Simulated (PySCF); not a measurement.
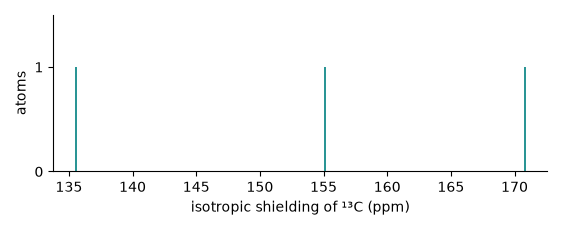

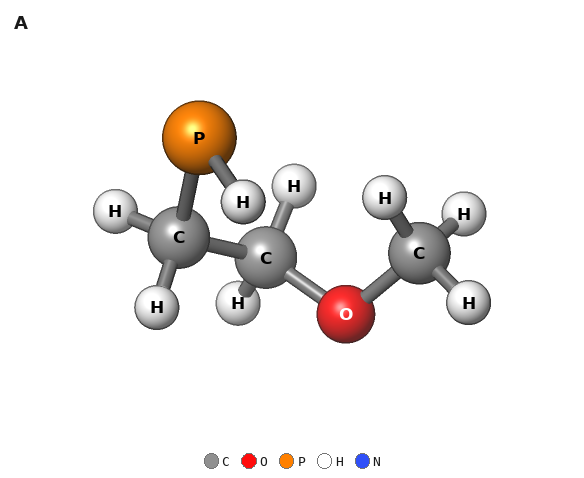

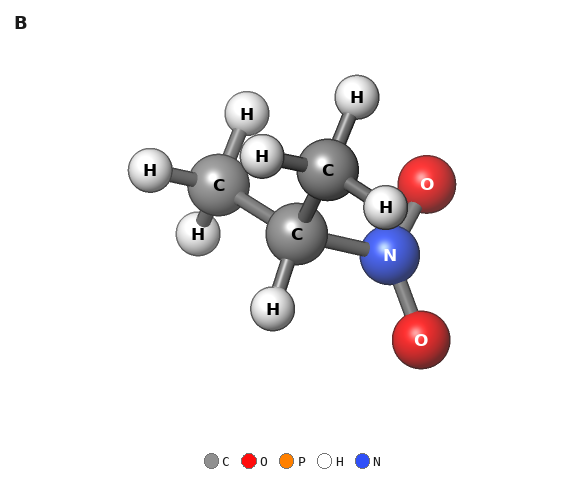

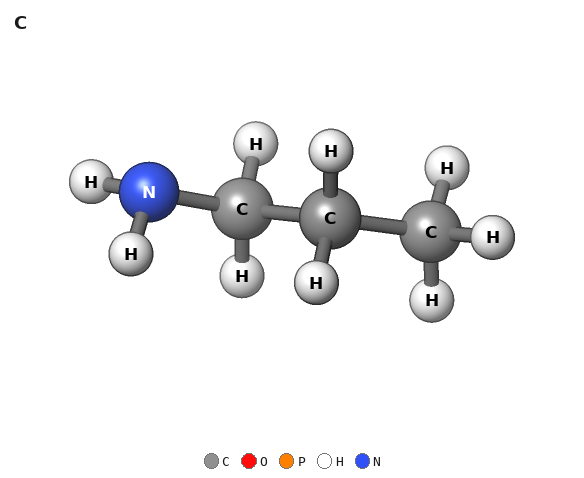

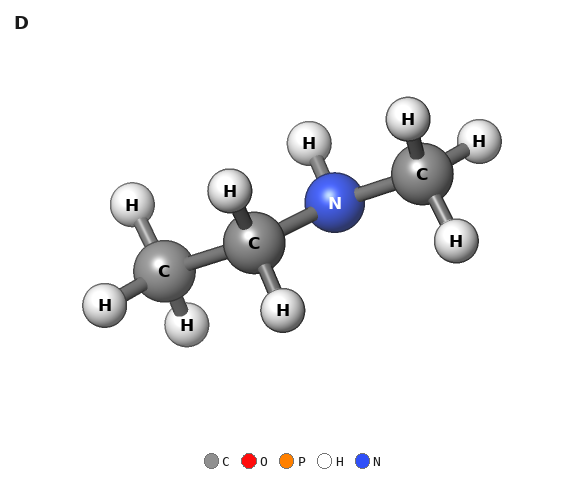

The sticks are computed shieldings of one of the molecules, for one fixed geometry (PBE0-D3(BJ)/def2-SVP) without averaging over rotations. Low shielding means a high chemical shift. Method: GIAO PBE0/pcSseg-1 NMR shielding, non-relativistic, gas phase (PySCF 2.14.0).

Question: Which molecule gives this pattern?

Answer: C, `CCCN`. Its 3 C atoms give lines at 135.5, 155.1, 170.8 ppm.

Timing: 4 timed runs behind this (PBE0/pcSseg-1 NMR shielding; inputs of 13 atoms) took 5.7 to 8.5 s of wall time each, on one thread of Arm Neoverse V2. The hosts were shared with other jobs.
